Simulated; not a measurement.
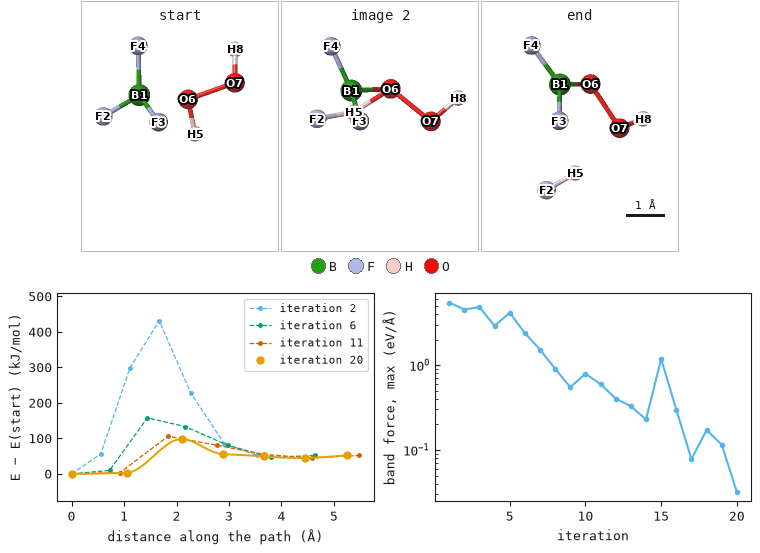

A search for the minimum-energy path of BH₂O₂F₃ by the nudged elastic band. Images are numbered from 0 (start) to 6 (end). The plot follows the band through its iterations. Style: ball-and-stick. Shown at a tilt.

The calculation used RKS PBE0-D4/def2-SVP.

The input:
```yaml
crystal:
  periodic: [false, false, false]
  atoms:
    - {symbol: B, position_ang: [-0.768560, -0.280110, -0.716537]}
    - {symbol: F, position_ang: [-0.446645, 0.095433, -1.963811]}
    - {symbol: F, position_ang: [-0.680585, -1.584140, -0.433987]}
    - {symbol: F, position_ang: [-1.687834, 0.436150, -0.061594]}
    - {symbol: H, position_ang: [1.542077, -0.048909, -0.248135]}
    - {symbol: O, position_ang: [0.749736, 0.391392, 0.093356]}
    - {symbol: O, position_ang: [0.809322, 0.079831, 1.478638]}
    - {symbol: H, position_ang: [0.482491, 0.910353, 1.851868]}
basis:
  gaussian: {orbitals: def2-SVP}
hamiltonian: {xc: pbe0, dispersion: d4}
neb:
  images: 5
  climbing: true
  max_iterations: 40
  initial_path: idpp
  final_atoms:
    - {symbol: B, position_ang: [-1.312145, -0.110247, 0.077843]}
    - {symbol: F, position_ang: [1.576604, 0.002608, -1.765811]}
    - {symbol: F, position_ang: [-1.108829, -1.342884, -0.310299]}
    - {symbol: F, position_ang: [-2.471411, 0.479531, -0.091321]}
    - {symbol: H, position_ang: [1.456526, -0.100761, -0.845817]}
    - {symbol: O, position_ang: [-0.351985, 0.646485, 0.695739]}
    - {symbol: O, position_ang: [0.866262, -0.080379, 0.819100]}
    - {symbol: H, position_ang: [1.344978, 0.505646, 1.420367]}
```

Launched with:
```bash
dft run in.yaml --threads 4 --pin off --events-out ev --progress --plain --max-ram 9574MiB
```

### Judge this run.

The run is converged, with reservations. The band converged in 20 iterations. The largest component of the band force went from 5.5 to 0.032 eV/Å. The climbing image converged on the top of the path. The largest force component is 0.23 eV/Å at the start and 0.27 eV/Å at the end; unless such forces sit on atoms held in place, that end is no minimum, and the barrier measured from it can be far off. The first iteration put the highest image at 629.8 kJ/mol. Relative to the start the highest point is image 2 at +98.1 kJ/mol and the end lies at +52.0 kJ/mol, but the profile dips to +45.1 kJ/mol at image 5 on the way, so an end point isn't at the bottom of its valley along this path.

The run took 5.1 min on 4 threads of Intel Xeon @ 2.50GHz (shared host).
